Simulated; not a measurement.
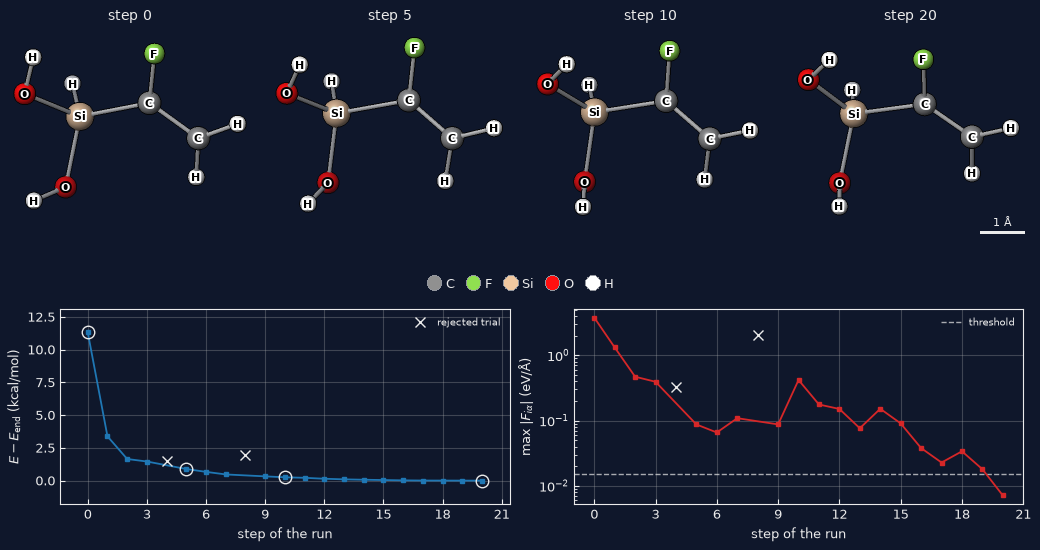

Frames of a relaxation of C2H5FO2Si, marked on the history of the run. Style: ball-and-stick. Shown at a tilt.

The run was meant to prepare an end point of a later path (torsion) calculation, from a guessed geometry; whether the relaxed structure still is that end point isn't judged here.

Theory: RKS LDA/def2-SVP.

The input:
```yaml
crystal:
  periodic: [false, false, false]
  atoms:
    - { symbol: C, position_ang: [1.3991, -1.4373, 0.2927] }
    - { symbol: C, position_ang: [0.5113, -0.4471, 0.7221] }
    - { symbol: F, position_ang: [0.01708, 0.38473, -0.21675] }
    - { symbol: Si, position_ang: [-0.08085, -0.2037, 2.42657] }
    - { symbol: O, position_ang: [1.01146, -0.72087, 3.59771] }
    - { symbol: O, position_ang: [-0.24854, 1.48644, 2.75198] }
    - { symbol: H, position_ang: [1.8233, -2.0909, 0.9831] }
    - { symbol: H, position_ang: [1.6454, -1.4788, -0.7761] }
    - { symbol: H, position_ang: [-1.40215, -0.76358, 2.64087] }
    - { symbol: H, position_ang: [1.36683, -0.00774, 4.12714] }
    - { symbol: H, position_ang: [-0.60341, 2.01137, 1.98606] }
basis:
  gaussian: { orbitals: def2-SVP }
hamiltonian:
  xc: lda
relax:
  f_tol: 0.015
  max_steps: 40
```

Run as
```bash
dft run input.yaml --threads 2 --pin off --max-ram 3072MiB --backend cpu --events-out ev --progress --plain --runs-dir out
```

Describe the path.

The atom that moves furthest after the best rigid fit is H10 (0.65 Å). By element the largest moves are H 0.65 Å, O 0.35 Å, F 0.34 Å, Si 0.17 Å, C 0.15 Å. Near-neighbour distances that change, for instance: Si4–O6 1.729 → 1.657 Å, C1–C2 1.398 → 1.334 Å, C2–Si4 1.821 → 1.882 Å, C1–H7 1.041 → 1.103 Å. Bond angles that change, for instance: O5–Si4–O6 103.4° → 114.4°, O5–Si4–H9 111.7° → 103.6°, C2–Si4–O6 109.8° → 101.9°. Among other motions, groups turn about Si4–O5 by about 60°, Si4–O6 by about 35°. After 18 accepted moves (20 points after the start) the energy has fallen by 11.3 kcal/mol. Largest force component: 3.8 eV/Å at the start, 0.0071 eV/Å at the end. The line search rejected the trial steps at points 4, 8 of the run, counted from 0. From step 0 to 5: H10 moves most (0.34 Å), energy −10.4 kcal/mol. From step 5 to 10: H10 moves most (0.36 Å), energy −0.63 kcal/mol. From step 10 to 20: F3 moves most (0.35 Å), energy −0.26 kcal/mol.

```csv
step,"E − E(0), kcal/mol","largest force component, eV/Å",note
0,0.00,3.7828,
1,-7.93,1.3223,
2,-9.66,0.4705,
3,-9.85,0.3934,
4,-9.83,0.3245,rejected
5,-10.42,0.0873,
6,-10.64,0.0658,
7,-10.84,0.1089,
8,-9.39,2.0160,rejected
9,-10.99,0.0875,
10,-11.06,0.4192,
11,-11.10,0.1766,
12,-11.17,0.1508,
13,-11.21,0.0763,
14,-11.24,0.1519,
15,-11.27,0.0906,
16,-11.29,0.0379,
17,-11.30,0.0228,
18,-11.31,0.0339,
19,-11.31,0.0180,
20,-11.31,0.0071,
```

The LDA/def2-SVP relaxation behind this (11 atoms in its input) took 19 s of wall time on 2 threads of Intel Xeon Platinum 8581C (Emerald Rapids), with a peak memory of 0.19 GiB. The host was shared, and the program was a development build.
